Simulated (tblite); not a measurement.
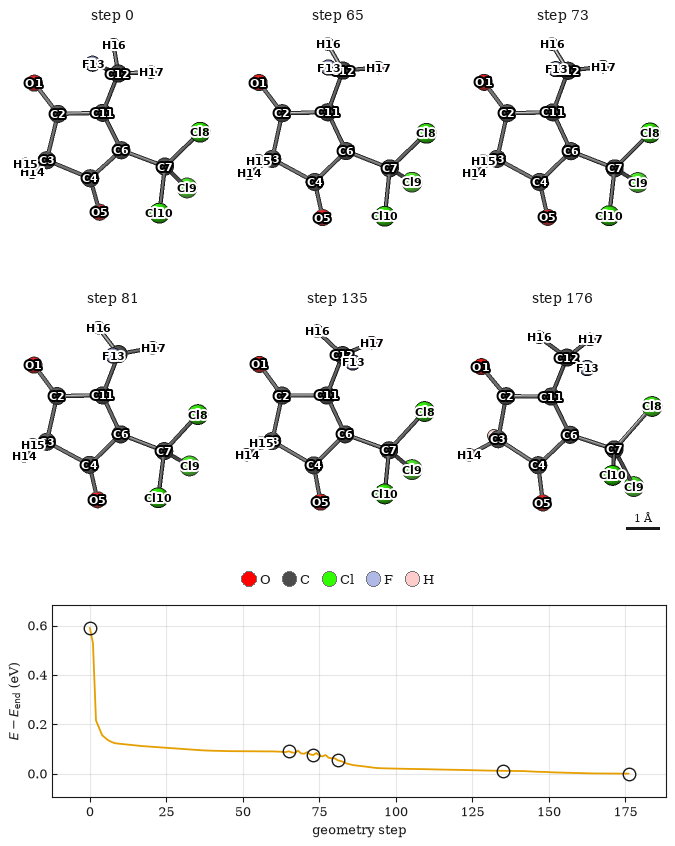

Frames of a relaxation of C7H4Cl3FO2, marked on the history of the run. The picture is a ball-and-stick view, seen from a free direction.

These are results of GFN2-xTB geometry optimisation, gas phase in tblite, not measurements. 

> Describe the path.

Over 176 geometry steps the energy falls by 0.590 eV. The largest move after the best rigid fit is that of F13, 1.54 Å. By element the largest moves are F 1.54 Å, H 1.30 Å, Cl 0.86 Å, O 0.65 Å, C 0.40 Å. Near-neighbour distances that change, for instance: C4–O5 1.265 → 1.196 Å, C12–F13 1.413 → 1.368 Å, C3–C4 1.477 → 1.513 Å, O1–C2 1.231 → 1.200 Å. Bond angles that change, for instance: C11–C12–H17 119.5° → 111.3°, Cl8–C7–Cl9 113.1° → 106.8°, H14–C3–H15 112.7° → 106.9°. Among other motions, torsion angles change about C11–C12 by about 70°, C6–C7 by about 25°. The run took 5.3 s on 2 threads of Intel(R) Xeon(R) Platinum 8488C, with other jobs on the host. From step 0 to 65: O and H atoms move most (0.45 Å), energy −0.499 eV. From step 65 to 73: F13 moves most (0.09 Å), energy −0.015 eV. From step 73 to 81: F13 moves most (0.25 Å), energy −0.022 eV. From step 81 to 135: F13 moves most (0.50 Å), energy −0.042 eV. From step 135 to 176: Cl10 moves most (0.72 Å), energy −0.012 eV.

| step | E − E(0), eV |
| --- | --- |
| 0 | 0.0000 |
| 1 | -0.0609 |
| 2 | -0.3743 |
| 3 | -0.4044 |
| 4 | -0.4338 |
| 5 | -0.4448 |
| 6 | -0.4546 |
| 7 | -0.4610 |
| 8 | -0.4657 |
| 9 | -0.4678 |
| 10 | -0.4692 |
| 19 | -0.4798 |
| 27 | -0.4868 |
| 36 | -0.4948 |
| 45 | -0.4985 |
| 54 | -0.4990 |
| 62 | -0.5007 |
| 71 | -0.5024 |
| 80 | -0.5276 |
| 89 | -0.5596 |
| 97 | -0.5686 |
| 106 | -0.5709 |
| 115 | -0.5732 |
| 124 | -0.5758 |
| 132 | -0.5777 |
| 141 | -0.5791 |
| 150 | -0.5839 |
| 159 | -0.5876 |
| 167 | -0.5893 |
| 176 | -0.5899 |
